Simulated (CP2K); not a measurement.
# PM3 run of [CF3]− (SMILES F[C-](F)F)

What is the vertical ionisation energy of [CF3]− at PM3? 

The calculation is run with CP2K 2026.2.

### Step 1. Starting point

[CF3]− has 4 atoms, charge -1, and is taken as a singlet. As SMILES, `F[C-](F)F`. The shape is that of a PBE0-D4/def2-TZVPD optimisation.

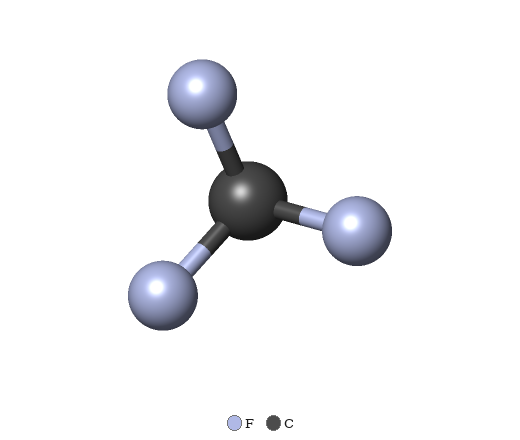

Viewed from a chosen angle; fluorine light blue, carbon dark grey.

### Step 2. The energy at PM3

The input, molecule.pdb:

```
HETATM    1 F    MOL A   1      -1.222   0.039   0.332  1.00  0.00           F
HETATM    2 C    MOL A   1      -0.067  -0.100  -0.482  1.00  0.00           C
HETATM    3 F    MOL A   1       0.670  -1.034   0.294  1.00  0.00           F
HETATM    4 F    MOL A   1       0.619   1.096  -0.144  1.00  0.00           F
END
```

The input, mol.inp:

```
&GLOBAL
 PROJECT mol
 RUN_TYPE ENERGY
 PRINT_LEVEL MEDIUM
&END

&FORCE_EVAL
 METHOD Quickstep
 &DFT
  CHARGE -1
  MULTIPLICITY 1
  # Quickstep
  &QS
   METHOD PM3
   EPS_DEFAULT 1.0E-10
   &SE
    &COULOMB
     CUTOFF [angstrom] 50
     RC_RANGE [angstrom] 0
    &END
    &EXCHANGE
     CUTOFF [angstrom] 50
     RC_RANGE [angstrom] 0
    &END
   &END
  &END
  # no periodic images
  &POISSON
   PERIODIC NONE
   POISSON_SOLVER ANALYTIC
  &END
  # SCF settings
  &SCF
   SCF_GUESS ATOMIC
   EPS_SCF 1.0E-07
   MAX_SCF 80
   ADDED_MOS 4
   &DIAGONALIZATION
    ALGORITHM STANDARD
   &END
   &MIXING
    METHOD DIRECT_P_MIXING
    ALPHA 0.4
   &END
  &END
  &PRINT
   &MOMENTS
    PERIODIC F
    REFERENCE COM
    MAX_MOMENT 1
   &END
   &MO ON
    ENERGIES T
    OCCUPATION_NUMBERS T
    NDIGITS 6
    &EACH
     QS_SCF 0
    &END
    ADD_LAST NUMERIC
   &END
   &HIRSHFELD OFF
   &END
  &END
 &END
 # atoms, cell and kinds
 &SUBSYS
  &CELL
   ABC [angstrom] 9.9 10.1 8.8
   PERIODIC NONE
  &END
  &TOPOLOGY
   COORD_FILE_NAME molecule.pdb
   COORD_FILE_FORMAT PDB
   CONN_FILE_FORMAT OFF
   &CENTER_COORDINATES
   &END
  &END
 &END
&END
```

Launch:

```bash
$ OMP_NUM_THREADS=1 cp2k.psmp -i mol.inp > mol.out 2>&1
```

What it wrote:

```text
CP2K| version string:                                       CP2K version 2026.2
[...]
 GLOBAL| Method name                                                        CP2K
[...]
 GLOBAL| Run type                                                         ENERGY
[...]
 *** WARNING in qs_environment.F:2210 :: More added MOs requested than     ***
 *** available. The full set of unoccupied MOs will be used. Use           ***
 *** 'ADDED_MOS -1' to always use all available MOs and to get rid of this ***
[...]
                             - Atoms:                                          4
[...]
                             - Spherical basis functions:                     16
[...]
 Number of electrons:                                                         26
[...]
     1 P_Mix/Diag. 0.40E+00    0.0     0.73383124       -50.4614015699 -5.05E+01
[...]
    16 DIIS/Diag.  0.58E-07    0.0     0.00000007       -52.9599340892 -7.11E-15
  *** SCF run converged in    16 steps ***
  Core-core repulsion energy [eV]:                           1466.26998792509698
  Core Hamiltonian energy [eV]:                             -2547.37177635845546
  Two-electron integral energy [eV]:                         -720.02261416955105
  Electronic energy [eV]:                                   -2907.38308344323104
  Total energy [eV]:                                        -1441.11309551813406
  Atomic reference energy [eV]:                              1433.64935877888138
  Heat of formation [kcal/mol]:                              -172.11787171710884
[...]
 SE_DIPOLE| Moment [Debye]         -0.19551212      -0.29926230      -1.41700735
 SE_DIPOLE| Derivative [a.u.]       0.00000000       0.00000000       0.00000000
 ENERGY| Total FORCE_EVAL ( QS ) energy [hartree]            -52.959934089162950
[...]
```

Run time: 1.7 s. Hardware: 1 thread of AMD EPYC, shared host; peak memory 0.21 GiB.

### Step 3. Doublet neutral CF3 at the same level

molecule.pdb is that of step 2.

The input, run.inp:

```
&FORCE_EVAL
  METHOD Quickstep
  &DFT
    MULTIPLICITY 2
    UKS T
    &QS
      METHOD PM3
      EPS_DEFAULT 1.0E-10
      &SE
        &COULOMB
          CUTOFF [angstrom] 50
          RC_RANGE [angstrom] 0
        &END COULOMB
        &EXCHANGE
          CUTOFF [angstrom] 50
          RC_RANGE [angstrom] 0
        &END EXCHANGE
      &END SE
    &END QS
    &POISSON
      PERIODIC NONE
      POISSON_SOLVER ANALYTIC
    &END POISSON
    &SCF
      SCF_GUESS ATOMIC
      EPS_SCF 1.0E-07
      MAX_SCF 80
      ADDED_MOS 4
      &DIAGONALIZATION
        ALGORITHM STANDARD
      &END DIAGONALIZATION
      &MIXING
        METHOD DIRECT_P_MIXING
        ALPHA 0.4
      &END MIXING
    &END SCF
    ! extra output
    &PRINT
      &MOMENTS
        PERIODIC F
        REFERENCE COM
        MAX_MOMENT 1
      &END MOMENTS
      &MO ON
        ENERGIES T
        OCCUPATION_NUMBERS T
        NDIGITS 6
        &EACH
          QS_SCF 0
        &END EACH
        ADD_LAST NUMERIC
      &END MO
      &HIRSHFELD OFF
      &END HIRSHFELD
    &END PRINT
  &END DFT
  ! atoms, cell and kinds
  &SUBSYS
    &CELL
      ABC 9.9 10.1 8.8
      PERIODIC NONE
    &END CELL
    &TOPOLOGY
      COORD_FILE_NAME molecule.pdb
      COORD_FILE_FORMAT PDB
      CONN_FILE_FORMAT OFF
      &CENTER_COORDINATES
      &END CENTER_COORDINATES
    &END TOPOLOGY
  &END SUBSYS
&END FORCE_EVAL

&GLOBAL
  PROJECT_NAME run
  RUN_TYPE ENERGY
  PRINT_LEVEL MEDIUM
&END GLOBAL
```

Launch:

```bash
$ OMP_NUM_THREADS=1 cp2k.psmp -i run.inp -o run.out
```

What it wrote:

```text
CP2K| version string:                                       CP2K version 2026.2
[...]
 GLOBAL| Method name                                                        CP2K
[...]
 GLOBAL| Run type                                                         ENERGY
[...]
 *** WARNING in qs_environment.F:2210 :: More added MOs requested than     ***
 *** available. The full set of unoccupied MOs will be used. Use           ***
 *** 'ADDED_MOS -1' to always use all available MOs and to get rid of this ***
[...]
                             - Atoms:                                          4
[...]
                             - Spherical basis functions:                     16
[...]
 Number of electrons:                                                         13
[...]
     1 P_Mix/Diag. 0.40E+00    0.0     0.42821657       -50.0729643471 -5.01E+01
[...]
    18 DIIS/Diag.  0.60E-07    0.0     0.00000005       -52.8396820225 -3.77E-13
  *** SCF run converged in    18 steps ***
  Core-core repulsion energy [eV]:                           1466.26998792509698
  Core Hamiltonian energy [eV]:                             -2479.32777428074860
  Two-electron integral energy [eV]:                         -849.56616803279405
  Electronic energy [eV]:                                   -2904.11085829714557
  Total energy [eV]:                                        -1437.84087037204836
  Atomic reference energy [eV]:                              1433.64935877888138
  Heat of formation [kcal/mol]:                               -96.65856124042966
[...]
 SE_DIPOLE| Moment [Debye]          0.20312702       0.30002685       1.45496235
 SE_DIPOLE| Derivative [a.u.]       0.00000000       0.00000000       0.00000000
 ENERGY| Total FORCE_EVAL ( QS ) energy [hartree]            -52.839682022478833
[...]
```

Wall time 1.7 s (1 thread of AMD EPYC, shared host); peak memory 0.21 GiB.

### Step 4. Outcome

Level: PM3.

| quantity | value |
| --- | --- |
| singlet [CF3]−: total energy | -52.95993 Eh |
| singlet [CF3]−: HOMO energy | -3.45 eV |
| singlet [CF3]−: LUMO energy | 9.51 eV |
| singlet [CF3]−: HOMO–LUMO gap | 12.96 eV |
| singlet [CF3]−: heat of formation | -172.1 kcal/mol |
| doublet neutral CF3: total energy | -52.83968 Eh |
| doublet neutral CF3: dipole moment | 1.50 D |
| doublet neutral CF3: HOMO energy (highest over α and β) | -13.28 eV |
| doublet neutral CF3: LUMO energy (lowest over α and β) | -3.10 eV |
| doublet neutral CF3: heat of formation | -96.7 kcal/mol |
| vertical detachment energy (to the doublet neutral) | 3.272 eV |

In words: The vertical ionisation energy comes to 3.27 eV (316 kJ/mol).
